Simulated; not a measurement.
# Sb4C3: what a guessed cell relaxes into

Where does this trial cell of Sb4C3 go when cell and atoms are let free?

Program: an electronic-structure code. Level of theory: DFT PBE, scalar-relativistic, plane waves, PAW. These are calculated values, not measurements.

## 1. The starting structure

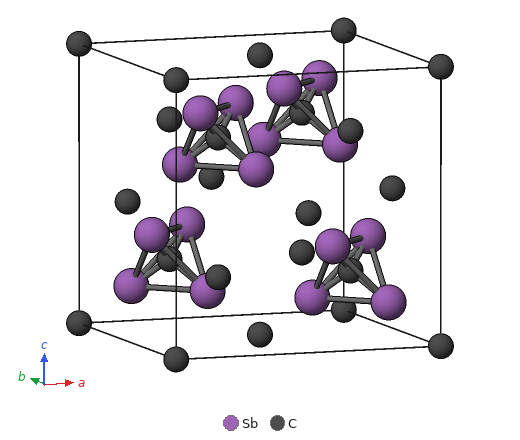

The starting structure, seen slightly off an axis (antimony purple, carbon dark grey). Atoms on the faces are drawn again on the opposite ones. The cell drawn here is the conventional one.

As a file:

```cif
data_structure
_symmetry_space_group_name_H-M 'P 1'
_symmetry_Int_Tables_number 1
_cell_length_a 6.4382
_cell_length_b 6.4382
_cell_length_c 6.4382
_cell_angle_alpha 60.000
_cell_angle_beta 60.000
_cell_angle_gamma 60.000
_cell_volume 188.70
loop_
_atom_site_label
_atom_site_type_symbol
_atom_site_fract_x
_atom_site_fract_y
_atom_site_fract_z
_atom_site_occupancy
Sb1 Sb 0.14469 0.14469 0.14469 1
Sb2 Sb 0.14469 0.14469 0.56593 1
Sb3 Sb 0.14469 0.56593 0.14469 1
Sb4 Sb 0.56593 0.14469 0.14469 1
C1 C 0.00000 0.00000 0.00000 1
C2 C 0.75000 0.75000 0.75000 1
C3 C 0.25000 0.25000 0.25000 1
```

Recipe of the guess: random cell by space group and Wyckoff sites (F-43m, No. 216). Lengths come from tabulated atomic sizes and are only a guess.

## 2. The guess as it stands, on a coarse mesh

The input, input.yaml:

```yaml
crystal:
  lattice:
    - [0.0, 4.55249785, 4.55249785]
    - [4.55249785, 0.0, 4.55249785]
    - [4.55249785, 4.55249785, 0.0]
  atoms:
    - { symbol: Sb, position: [0.14468834, 0.14468834, 0.14468834] }
    - { symbol: Sb, position: [0.14468834, 0.14468834, 0.56593497] }
    - { symbol: Sb, position: [0.14468834, 0.56593497, 0.14468834] }
    - { symbol: Sb, position: [0.56593497, 0.14468834, 0.14468834] }
    - { symbol: C, position: [0.0, 0.0, 0.0] }
    - { symbol: C, position: [0.75, 0.75, 0.75] }
    - { symbol: C, position: [0.25, 0.25, 0.25] }
basis:
  ecutwfc: 420
kpoints:
  mp_grid: { grid: [4, 4, 4] }
hamiltonian:
  xc: pbe
scf:
  occupations: { method: gaussian, width: 0.1 }
  lower_state_search: "off"
output:
  forces: true
  stress: true
  eigenvalues: true
```

Command:

```sh
$ dft run input.yaml --threads 1 --pin off --max-ram 2048MiB --backend cpu --events-out ev --progress --plain --runs-dir out
```

Log (excerpt; [...] marks lines left out):

```text
Warning: RAYON_NUM_THREADS=1 ignored (pool sized by the plan → 1); use --threads N
[...]
Pseudopotentials: kind: paw
Pseudopotential: Sb, paw, valence charge 15, recommended cutoff 420 eV (normal), Sb.paw
Pseudopotential: C, paw, valence charge 4, recommended cutoff 420 eV (normal), C.paw
Functional definition: PBE
[...]
Crystal: 7 atoms, lattice volume = 188.703 Å³
Basis set: ecut = 420 eV, 3695 PW (Γ), exchange–correlation on 90×90×90 points (8 copies of the dense FFT grid, shifted against one another)
Bands: 44, of which v1, the nominal top of the filled ones, is band 36 counted from 1 (35 counted from 0)
Symmetry: 24 space group operations
Space group: F-43m (ITA 216), of the structure as read, at distance tolerance 5.7e-5 Å
[...]
Free energy (F): -26655.708740 eV
[...]
E sigma→0 (E₀):  -26655.691805 eV
Entropy (-TS):   -0.033869 eV (-4.838 meV/atom)
Fermi energy:    6.085994 eV
[...]
--- Forces (eV/Å), atoms counted from 1 ---
  atom   1  Sb   -13.48046693   -13.48046693   -13.48046693
  atom   2  Sb    13.48046693    13.48046693   -13.48046693
  atom   3  Sb    13.48046693   -13.48046693    13.48046693
  atom   4  Sb   -13.48046693    13.48046693    13.48046693
  atom   5  C     -0.00000000     0.00000000     0.00000000
  atom   6  C      0.00000000     0.00000000     0.00000000
  atom   7  C      0.00000000    -0.00000000     0.00000000
[...]
--- Stress (GPa, compression-positive) ---
       44.330504       0.000000       0.000000
        0.000000      44.330504      -0.000000
        0.000000      -0.000000      44.330504
  P = ⅓ Tr σ = 44.3305 GPa (443.305 kbar)
--- Band table (eV; the first three rows and the last of 8) ---
[...]
```

Wall time 6.3 s (1 thread of Intel Xeon Platinum 8488C (Sapphire Rapids), shared host); peak memory 0.46 GiB.

From the probe: pressure 44.3 GPa, largest force 23.35 eV/Å, gap on this mesh none (metal). A cheap, loose relaxation comes first.

(Continued in part 2 of 3.)
